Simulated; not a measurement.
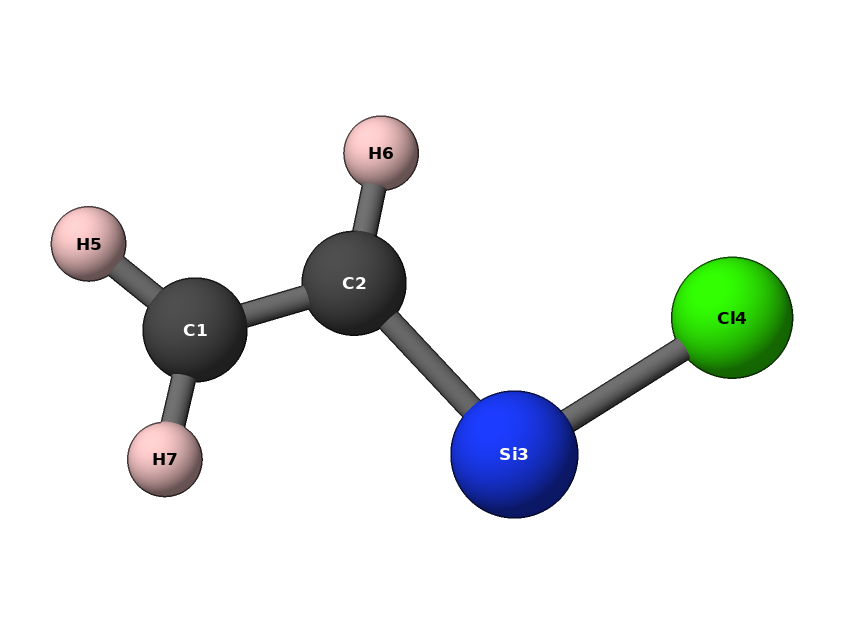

The questions are on Mulliken charges. The computed structure is the end point of a PBE0-D4/def2-TZVP optimisation. No frequency run is at hand to confirm it as a minimum. Level of theory: RKS PBE0-D4/def2-TZVP.

Give the Mulliken charges atom by atom.

```
atom  value (e)
  C1      −0.21
  C2      −0.23
 Si3       0.28
 Cl4      −0.25
  H5       0.14
  H6       0.13
  H7       0.14
```

Mulliken values depend strongly on the basis set and can even reverse the polarity of a bond.

The PBE0-D4/def2-TZVP run behind this (7 atoms in its input) took 23 s of wall time on 2 threads of Arm Neoverse V2. The host was shared, so the time is rough. The program was a development build.
